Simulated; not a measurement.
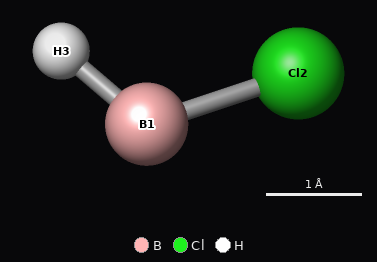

*The structure as given in the input (ball-and-stick view, seen at a tilt; atoms are numbered from 1 in the order of the input).*

Bond lengths as drawn: B–Cl 1.73 Å and B–H 1.19 Å.

**Geometry relaxation, with input and output: BHCl**

BHCl, multiplicity 2, computed with wB97X-V/def2-SVP, UKS.

Figures and captions count atoms from 1; the log counts them from 0 in places.

**The input**
```yaml
crystal:
  periodic: [false, false, false]
  atoms:
    - {symbol: B, position_ang: [-0.116700, 0.021700, -0.075300]}
    - {symbol: Cl, position_ang: [1.365000, -0.395300, 0.721200]}
    - {symbol: H, position_ang: [-0.086600, 0.872800, -0.906600]}
basis:
  gaussian:
    orbitals: def2-SVP
total_charge: 0
magnetization:
  spin_polarized: true
  initial_magnetization: 1
hamiltonian:
  xc: {name: wB97X-V}
relax: {}
```

Run as:
```bash
dft run job.yaml --threads 1 --pin off --max-ram 3480MiB --events-out events.jsonl --progress --plain --runs-dir runs
```

**Log**
```
The last accepted step is kept in runs//last_step.txt (removed where the run ends without a failure and the disk answers)
Functional definition: wB97X-V
  name "wB97X-V"
  parameter omega = 0.3/bohr
  parameter cx = 0.167
  parameter cx1 = 0.603
  parameter cx2 = 1.194
  parameter css0 = 0.556
  parameter css1 = -0.257
  parameter cos0 = 1.219
  parameter cos1 = -1.850
  parameter b = 6.0
  parameter c = 0.01
  exchange = spin_sum(e_x_unif_sr(omega)*poly(b97_u_x, 1 - cx, cx1, cx2)) + cx*exact_x_sr(omega) + exact_x_lr(omega)
  correlation = spin_sum(e_c_pw_same_spin*poly(b97_u_same, css0, css1))
      + integral(e_c_pw_opposite_spin*poly(b97_u_opposite, cos0, cos1)) + vv10(b, c)
388 factors; integrals over basis functions are off by at most 5.2e-4 eV
118 factors; integrals over basis functions are off by at most 1.3e-6 eV
mean field evaluation 1: about -13206.6707 eV, gradient 5.5e0 eV
mean field evaluation 2: about -13206.9668 eV, gradient 2.5e0 eV
mean field evaluation 4: about -13207.0401 eV, gradient 2.6e-1 eV
mean field evaluation 8: about -13207.0584 eV, gradient 7.9e-3 eV
mean field evaluation 16: about -13207.0584 eV, gradient 6.3e-5 eV
mean field -13207.05837016 eV, -485.3504430376 hartree, gradient 6.3e-5 eV, S^2 0.751533; 0 other end points of the search recorded, 0 dependent functions left out
the calculation of the forces begins
reference -13207.05836976 eV, -485.3504430232 hartree; 12, 11 occupied and 25, 26 virtual orbitals, 388 factors
relax step   1: F+E_penalty+E_count = -13207.05837016 eV  Δ(F+E_penalty+E_count) = +0.000e0 eV  max|allowed force component| = 5.316e-1 eV/Å  Δτ_max = 0.0000 Å  (30 SCF iters, accepted)
these checks for a lower state are left out or cut short: starts, cluster_reference, orbital_swaps, neighbouring_geometries, increment
388 factors; integrals over basis functions are off by at most 5.6e-4 eV
118 factors; integrals over basis functions are off by at most 1.4e-6 eV
mean field -13207.07824448 eV, -485.3511734057 hartree, gradient 1.3e-5 eV, S^2 0.751498; 0 other end points of the search recorded, 0 dependent functions left out
the calculation of the forces begins
reference -13207.07824409 eV, -485.3511733912 hartree; 12, 11 occupied and 25, 26 virtual orbitals, 388 factors
relax step   2: F+E_penalty+E_count = -13207.07824448 eV  Δ(F+E_penalty+E_count) = -1.987e-2 eV  max|allowed force component| = 2.454e-1 eV/Å  Δτ_max = 0.0391 Å  (34 SCF iters, accepted)
these checks for a lower state are left out or cut short: starts, cluster_reference, orbital_swaps, neighbouring_geometries, increment
388 factors; integrals over basis functions are off by at most 5.7e-4 eV
118 factors; integrals over basis functions are off by at most 1.4e-6 eV
mean field evaluation 32: about -13207.0797 eV, gradient 2.6e-5 eV
mean field -13207.07972728 eV, -485.3512278974 hartree, gradient 2.6e-5 eV, S^2 0.751490; 0 other end points of the search recorded, 0 dependent functions left out
the calculation of the forces begins
reference -13207.07972689 eV, -485.3512278831 hartree; 12, 11 occupied and 25, 26 virtual orbitals, 388 factors
relax step   3: F+E_penalty+E_count = -13207.07972728 eV  Δ(F+E_penalty+E_count) = -1.483e-3 eV  max|allowed force component| = 6.654e-2 eV/Å  Δτ_max = 0.0084 Å  (28 SCF iters, accepted)
these checks for a lower state are left out or cut short: starts, cluster_reference, orbital_swaps, neighbouring_geometries, increment
388 factors; integrals over basis functions are off by at most 5.7e-4 eV
118 factors; integrals over basis functions are off by at most 1.4e-6 eV
mean field -13207.07985399 eV, -485.3512325540 hartree, gradient 1.7e-5 eV, S^2 0.751490; 0 other end points of the search recorded, 0 dependent functions left out
the calculation of the forces begins
reference -13207.07985360 eV, -485.3512325397 hartree; 12, 11 occupied and 25, 26 virtual orbitals, 388 factors
relax step   4: F+E_penalty+E_count = -13207.07985399 eV  Δ(F+E_penalty+E_count) = -1.267e-4 eV  max|allowed force component| = 4.319e-3 eV/Å  Δτ_max = 0.0021 Å  (28 SCF iters, accepted)
```

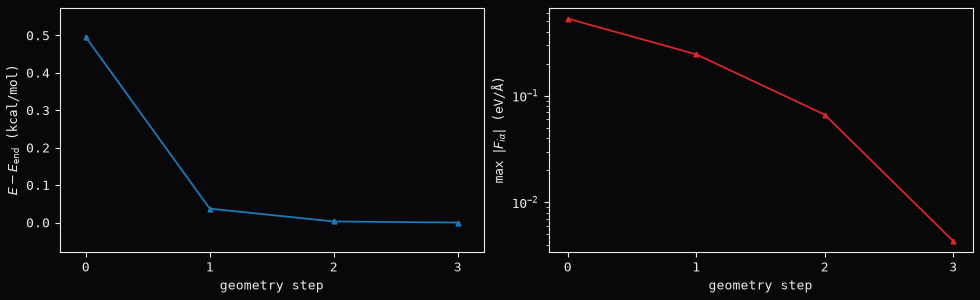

*Progress of the relaxation, step by step (the first geometry is step 0 here and step 1 in the log).*

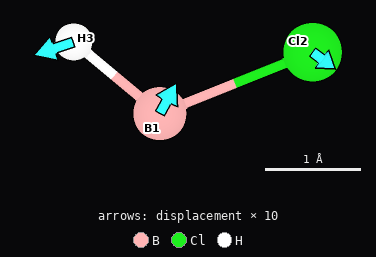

*The starting structure with the displacements as teal arrows, magnified 10 times (ball-and-stick view, seen on its broad side). The two geometries are laid on each other by the best rigid fit.*

H3 moves most after the best rigid fit: 0.046 Å. By element the largest moves are H 0.046 Å, B 0.038 Å, Cl 0.031 Å. Among the contacts that change: B1–H3 1.190 → 1.209 Å, B1–Cl2 1.733 → 1.721 Å. Among the angles that change: Cl2–B1–H3 118.1° → 123.5°. After 3 geometry steps the energy has fallen by 0.50 kcal/mol. Largest force component: 0.53 eV/Å at the start, 0.0043 eV/Å at the end. (Atoms are counted from 1 in the order of the input.)

```
388 factors; integrals over basis functions are off by at most 5.7e-4 eV
118 factors; integrals over basis functions are off by at most 1.4e-6 eV
mean field -13207.07985399 eV, -485.3512325540 hartree, gradient 1.7e-5 eV, S^2 0.751490; 1 other end points of the search recorded, 0 dependent functions left out
the calculation of the forces begins
reference -13207.07985360 eV, -485.3512325397 hartree; 12, 11 occupied and 25, 26 virtual orbitals, 388 factors
Total energy: -13207.07985360 eV, -485.3512325397 hartree
Atom 0 at    -0.079850     0.031290    -0.075171 Å, force    -0.001646     0.003947    -0.004319 eV/Å
Atom 1 at     1.365672    -0.417686     0.743446 Å, force     0.002671    -0.001510     0.002184 eV/Å
Atom 2 at    -0.124122     0.885596    -0.928975 Å, force    -0.001025    -0.002437     0.002136 eV/Å
Dipole moment:     0.070950     0.072877    -0.053399 e Å
```

**Trajectory as extended XYZ (Å, eV, eV/Å), 4 frames, from step=1 to step=4**
```
3
Properties=species:S:1:pos:R:3:forces:R:3 step=1 energy=-13207.05837
B    -0.1167    0.0217   -0.0753    0.5316  -0.2341   0.3691
Cl    1.3650   -0.3953    0.7212   -0.2606  -0.0889   0.0198
H    -0.0866    0.8728   -0.9066   -0.2710   0.3230  -0.3889
3
Properties=species:S:1:pos:R:3:forces:R:3 step=2 energy=-13207.07824
B    -0.0891    0.0299   -0.0762    0.2454  -0.0742   0.1370
Cl    1.3690   -0.4152    0.7419   -0.1970   0.0326  -0.0834
H    -0.1182    0.8845   -0.9264   -0.0484   0.0416  -0.0536
3
Properties=species:S:1:pos:R:3:forces:R:3 step=3 energy=-13207.07973
B    -0.0809    0.0315   -0.0756    0.0649  -0.0120   0.0287
Cl    1.3672   -0.4185    0.7446   -0.0665   0.0214  -0.0384
H    -0.1247    0.8862   -0.9297    0.0016  -0.0093   0.0096
3
Properties=species:S:1:pos:R:3:forces:R:3 step=4 energy=-13207.07985
B    -0.0799    0.0313   -0.0752   -0.0016   0.0039  -0.0043
Cl    1.3657   -0.4177    0.7434    0.0027  -0.0015   0.0022
H    -0.1241    0.8856   -0.9290   -0.0010  -0.0024   0.0021
```

**Key numbers**

```tsv
quantity	value
outcome	converged
total energy	−485.351233 hartree
basis functions	37
largest force	0.006 eV/Å
⟨S²⟩	0.751
SCF solution under orbital rotations	stable
dipole moment	0.55 D
hardware	1 thread of Arm Neoverse V1, 24 GiB of memory available, shared host
wall time	16 s
peak memory	0.14 GiB
```
